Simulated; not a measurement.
# 1T-CdCl₂ 5 layers from above and from the side

1T-CdCl₂ 5 layers; a = 3.853 Å in the plane. Cell and atoms were relaxed with PBE with D3(BJ) dispersion.

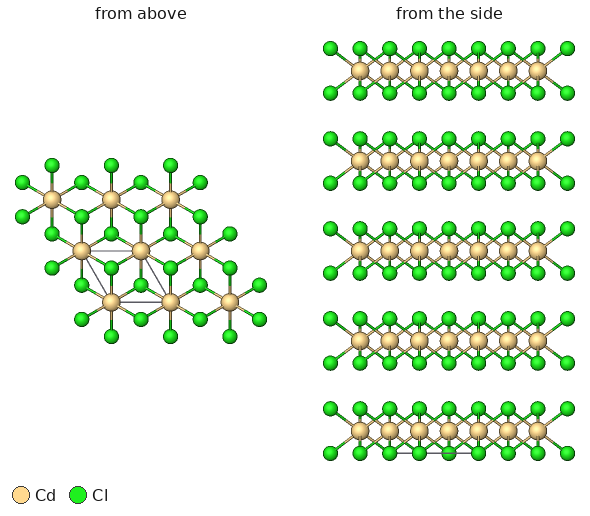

Five layers lie on one another. The gap between them, from the highest nuclei of one to the lowest of the next, measures 2.96 or 2.97 Å, and no bonds cross it. The closest atoms on its two sides are 3.71 Å apart. Around each Cd lie six Cl, at the corners of an octahedron, 2.65–2.66 Å away. Seen from above, the upper and lower neighbours of Cd show at different places, turned by about 60°, which tells the octahedron from a prism.

Run time: 17 min on 4 threads of Arm Neoverse N1, shared host (cell relaxation, PBE-D3(BJ), CdCl2, 15 atoms, k-mesh 12×12×1, cutoff 420 eV).
